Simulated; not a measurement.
# C2H6AlN (SMILES CC#[N+][AlH3-]): revPBE/6-31G(d) (spherical functions)

Aim: the electronic atomisation energy of C2H6AlN at revPBE/6-31G* (spherical functions), from 5 runs. 

The results are computed with an electronic-structure code.

70 further runs of the same task are left out: 7 that didn't finish, 63 set aside as unsound or not needed.

## 1. The molecule

C2H6AlN: 10 atoms, total charge 0, spin state singlet. SMILES: `CC#[N+][AlH3-]`. Geometry: relaxed at PBE0-D4/def2-TZVP.

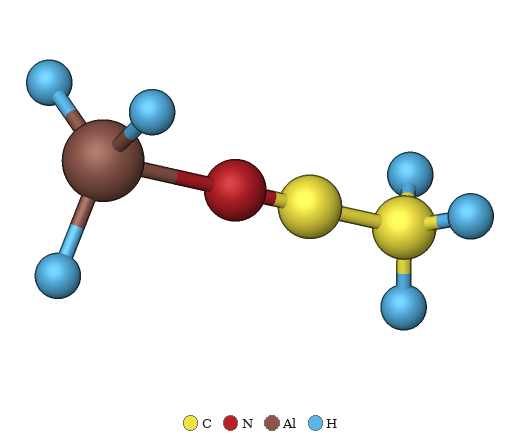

The structure, seen from a chosen angle (carbon yellow, nitrogen red, aluminium brown, hydrogen blue).

## 2. A single-point energy at revPBE/6-31G(d) (spherical functions)

in.yaml reads:

```yaml
crystal:
  periodic: [false, false, false]
  atoms:
    - {symbol: C, position_ang: [-0.999500, 1.544300, -1.216600]}
    - {symbol: C, position_ang: [-0.344500, 0.533500, -0.424400]}
    - {symbol: "N", position_ang: [0.175300, -0.267700, 0.204000]}
    - {symbol: Al, position_ang: [1.099600, -1.682300, 1.317900]}
    - {symbol: H, position_ang: [-1.498900, 2.258500, -0.560000]}
    - {symbol: H, position_ang: [-1.738400, 1.077100, -1.869700]}
    - {symbol: H, position_ang: [-0.261100, 2.069000, -1.825000]}
    - {symbol: H, position_ang: [0.538100, -2.991100, 0.588600]}
    - {symbol: H, position_ang: [0.491000, -1.317100, 2.752000]}
    - {symbol: H, position_ang: [2.621300, -1.275300, 1.036200]}
basis:
  gaussian:
    orbitals: 6-31G_st_-spherical.json
total_charge: 0
accuracy: high
hamiltonian:
  xc: {name: revPBE}
output:
  orbitals: {seedname: orbitals}
```

The basis set 6-31G* is read from a file made from the Basis Set Exchange's data (not shown).

Started as:

```sh
dft run in.yaml --threads 1 --pin off --max-ram 3480MiB --events-out events.jsonl --progress --plain --runs-dir runs
```

Log:

```text
Warning: RAYON_NUM_THREADS=1 ignored (pool sized by the plan → 1); use --threads N
Functional definition: revPBE
  name "revPBE"
  parameter kappa = 1.245
  parameter beta = 0.06672455060314922
  exchange = pbe_x(kappa = kappa, mu = beta*pi^2/3)
  correlation = pbe_c(beta = beta)
1653 factors; integrals over basis functions are off by at most 3.9e-9 eV
mean field evaluation 1: about -10248.7353 eV, gradient 5.2e1 eV
mean field evaluation 2: about -10232.3640 eV, gradient 9.7e1 eV
mean field evaluation 4: about -10255.0169 eV, gradient 4.6e0 eV
mean field evaluation 8: about -10255.0628 eV, gradient 3.0e-1 eV
mean field evaluation 16: about -10255.0631 eV, gradient 2.3e-6 eV
mean field -10255.06309432 eV, -376.8666175849 hartree, gradient 1.4e-8 eV, S^2 0.000000; 0 other end points of the search recorded, 0 dependent functions left out
reference -10255.06309985 eV, -376.8666177881 hartree; 19, 19 occupied and 53, 53 virtual orbitals, 1653 factors
Total energy: -10255.06309985 eV, -376.8666177881 hartree
```

It took 5.4 s on 1 thread of Arm Neoverse V2, shared host; peak memory 0.2 GiB.

## 3. The Al atom, same level

in.yaml reads:

```yaml
crystal:
  periodic: [false, false, false]
  atoms:
    - {symbol: Al, position_ang: [0.000000, 0.000000, 0.000000]}
basis:
  gaussian:
    orbitals: 6-31G_st_-spherical.json
magnetization:
  spin_polarized: true
  initial_magnetization: 1
hamiltonian:
  xc: {name: revPBE}
accuracy: high
```

The basis set 6-31G* is read from a file made from the Basis Set Exchange's data (not shown).

Run the same way, it converges to -242.29366 Eh (log not shown).

## 4. The C atom, same level

in.yaml reads:

```yaml
crystal:
  periodic: [false, false, false]
  atoms:
    - symbol: C
      position_ang: [0.000000, 0.000000, 0.000000]
basis:
  gaussian: {orbitals: 6-31G_st_-spherical.json}
magnetization: {spin_polarized: true, initial_magnetization: 2}
hamiltonian: {xc: {name: revPBE}}
accuracy: high
```

The basis set 6-31G* is read from a file made from the Basis Set Exchange's data (not shown).

Run the same way, it converges to -37.83147 Eh (log not shown).

## 5. The H atom at the same level

in.yaml reads:

```yaml
crystal:
  periodic: [false, false, false]
  atoms:
    - {symbol: H, position_ang: [0.000000, 0.000000, 0.000000]}
basis:
  gaussian:
    orbitals: "6-31G*"
magnetization:
  spin_polarized: true
  initial_magnetization: 1
hamiltonian:
  xc: {name: revPBE}
accuracy: high
```

Run the same way, it converges to -0.50194 Eh (log not shown).

## 6. The N atom, same level

run.yaml reads:

```yaml
crystal:
  periodic: [false, false, false]
  atoms:
    - {symbol: "N", position_ang: [0.000000, 0.000000, 0.000000]}
basis:
  gaussian:
    orbitals: 6-31G_st_-spherical.json
magnetization:
  spin_polarized: true
  initial_magnetization: 3
hamiltonian:
  xc: {name: revPBE}
accuracy: high
```

The basis set 6-31G* is read from a file made from the Basis Set Exchange's data (not shown).

Run the same way, it converges to -54.56705 Eh (log not shown).

## 7. Results

At revPBE/6-31G* (spherical functions):

| quantity | value |
| --- | --- |
| molecule: total energy | -376.86662 Eh |
| molecule: HOMO energy | -5.87 eV |
| molecule: LUMO energy | -1.56 eV |
| molecule: HOMO–LUMO gap | 4.32 eV |
| Al atom: total energy | -242.29366 Eh |
| Al atom: ⟨S²⟩ | 0.753 |
| C atom: total energy | -37.83147 Eh |
| C atom: ⟨S²⟩ | 2.002 |
| H atom: total energy | -0.50194 Eh |
| H atom: ⟨S²⟩ | 0.750 |
| N atom: total energy | -54.56705 Eh |
| N atom: ⟨S²⟩ | 3.751 |
| electronic atomisation energy | 36.228 eV |

What this shows: Taking the molecule apart into free atoms costs 36.23 eV (835 kcal/mol), before zero-point energy and without spin-orbit coupling.
